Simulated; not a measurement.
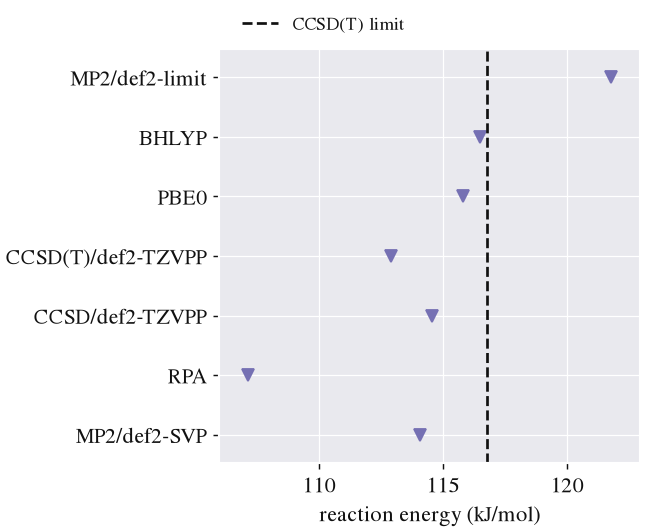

Electronic reaction energy of BSiH₃SeO ([SeH][SiH]1BO1) + CH₃FO (OCF) → CH₃FOSe (OC(F)[SeH]) + BSiH₃O (B1O[SiH2]1) (SMILES in brackets) at several levels (functionals in def2-TZVPP unless a basis is named), isolated molecules at PBE0-D4 triple-zeta geometries, minima by their frequencies, no zero-point or thermal terms. The line is frozen-core CCSD(T) at the basis limit (MP2 extrapolated from triple and quadruple zeta, plus CCSD(T) less MP2 in a smaller set). RPA holds a correlation term that converges slowly with the basis, so part of the distance to the limit is basis error. The distance of CCSD(T)/def2-TZVPP, CCSD/def2-TZVPP and MP2/def2-SVP to the limit includes basis error.

Q: What range do the values span, the line included?

A: From 107.2 kJ/mol (RPA) to 121.8 kJ/mol (MP2/def2-limit).

Q: Give the values.

A:
| level | kJ/mol | less CCSD(T) limit |
| --- | --- | --- |
| MP2/def2-limit | 121.8 | 5.0 |
| BHLYP | 116.5 | −0.3 |
| PBE0 | 115.8 | −1.0 |
| CCSD(T)/def2-TZVPP | 112.9 | −3.9 |
| CCSD/def2-TZVPP | 114.6 | −2.2 |
| RPA | 107.2 | −9.6 |
| MP2/def2-SVP | 114.1 | −2.7 |
| CCSD(T) limit | 116.8 | 0.0 |

Note: no scalar relativity up to krypton; outer-core shells are correlated without core-valence functions, which makes the correlated values less sure.
